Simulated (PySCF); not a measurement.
C5H10O2Si

The calculation's input:

```
{"job": {"kind": "nmr", "xc": "PBE0", "basis": "pcSseg-1"}, "charge": 0, "multiplicity": 1}
C     -2.466960    -1.308483    -0.481671
Si    -1.126504     0.022010    -0.376498
C     -1.371273     0.966349     1.289079
O     -0.542230     1.093270     2.157293
O      0.247527    -0.808937    -0.508507
C      1.596974    -0.512836    -0.467505
C      2.203268     0.174060     0.714945
C      2.104060     0.888338    -0.602606
H     -2.375733    -2.042306     0.313881
H     -3.453042    -0.861545    -0.412507
H     -2.410613    -1.839238    -1.425968
H     -1.275541     1.063479    -1.405373
H     -2.373895     1.423387     1.448397
H      2.154793    -1.310607    -0.946499
H      1.534710     0.485089     1.502100
H      3.172115    -0.155938     1.056331
H      3.001696     1.054474    -1.178114
H      1.371888     1.675751    -0.688435
```

Launched as:

```sh
OMP_NUM_THREADS=1 python probes_run.py task.json out
```

Geometry: GFN2-xTB.

The calculation used PBE0/pcSseg-1, SCF density, gas phase, non-relativistic in PySCF.

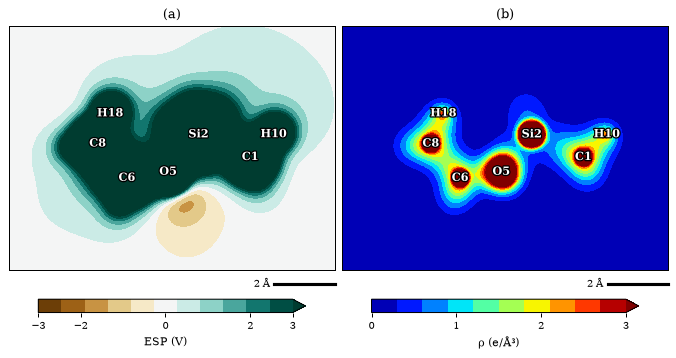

Figure 1. (a) electrostatic potential; (b) electron density on the plane of atoms C6, C8 and H18.

Q: Read the bonding off the picture.

A: The plane passes through C, Si, O and H nuclei.
C–C (1.50 Å): ρ is about 1.6 e/Å³ halfway.
Si–O (1.61 Å): the density is about 1.2 e/Å³ at the midpoint.
C–Si (1.89 Å): the density is about 0.94 e/Å³ at the midpoint.
C–H (1.08 Å): ρ at the midpoint is about 1.9 e/Å³.
C–O (1.38 Å): ρ at the midpoint is about 2.1 e/Å³, with its minimum of 1.8 e/Å³ about 0.5 Å from C.
In this plane, outside the dense part of the molecule, the potential is most negative (−1.5 V) near O5.

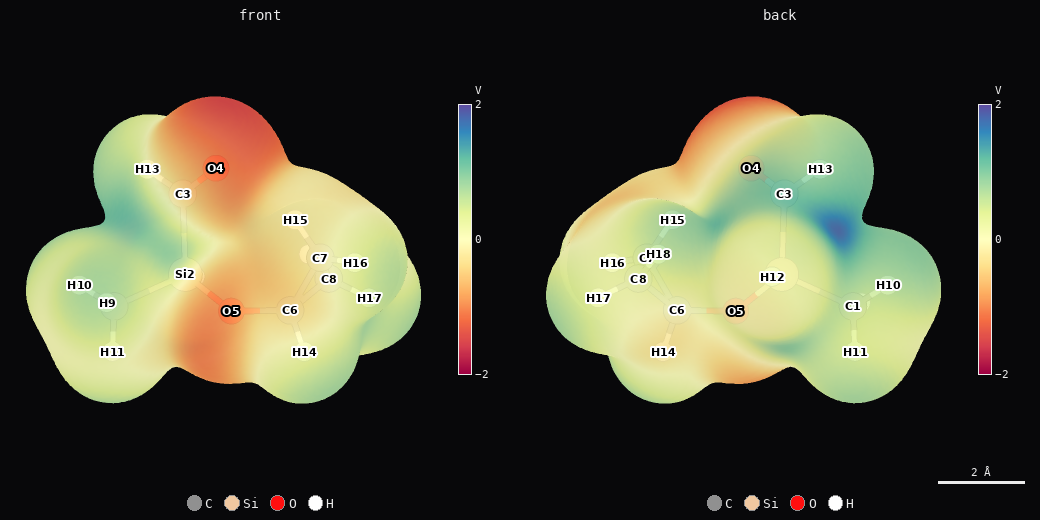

Figure 2. The electrostatic potential painted on the density surface at 0.002 e/bohr³, seen from the front and from behind; the colour scale runs from red (negative) to blue (positive).

Q: Where is the surface potential most negative and most positive?

A: The most negative region (about −1.5 V) lies over O4, the most positive (about +1.6 V) over Si2. O4 is a likely acceptor of a hydrogen bond.

Q: What dipole moment does the calculation give?

A: Its dipole moment is 1.87 D.

Timing: the PBE0/pcSseg-1 NMR shielding run behind this (18 atoms in its input) took 72 s on one thread of Arm Neoverse N1, with a peak memory of 0.85 GiB. The host was shared, so the time is rough.
